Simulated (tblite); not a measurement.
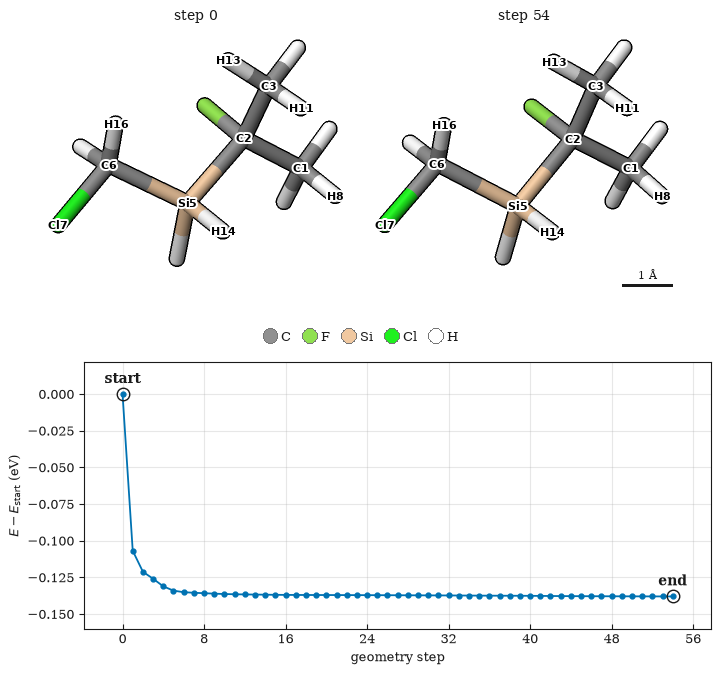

First and last geometry of a relaxation of C4H10ClFSi, with the history of the run. The picture is a stick view, seen at a tilt.

These are results of GFN2-xTB geometry optimisation, gas phase in tblite 0.8.0, not measurements. 

### Read the history and describe the run.

It converged. After 54 geometry steps the energy has fallen by 0.138 eV. An H atom moves most after the best rigid fit: 0.10 Å. By element the largest moves are H 0.10 Å, Si 0.07 Å, Cl 0.06 Å, F 0.05 Å, C 0.04 Å. Some distances before and after: C–Si 1.840 → 1.907 Å, C–F 1.370 → 1.411 Å, H–Si 1.500 → 1.462 Å, C–Si 1.909 → 1.931 Å. Among the angles between lasting bonds that change: H–Si–H 106.7° → 112.3°, C–Si–C 110.1° → 107.1°, C–C–H 112.0° → 109.7°. Cost: 0.28 s on 1 thread of Arm Neoverse V2, with other jobs on the host.
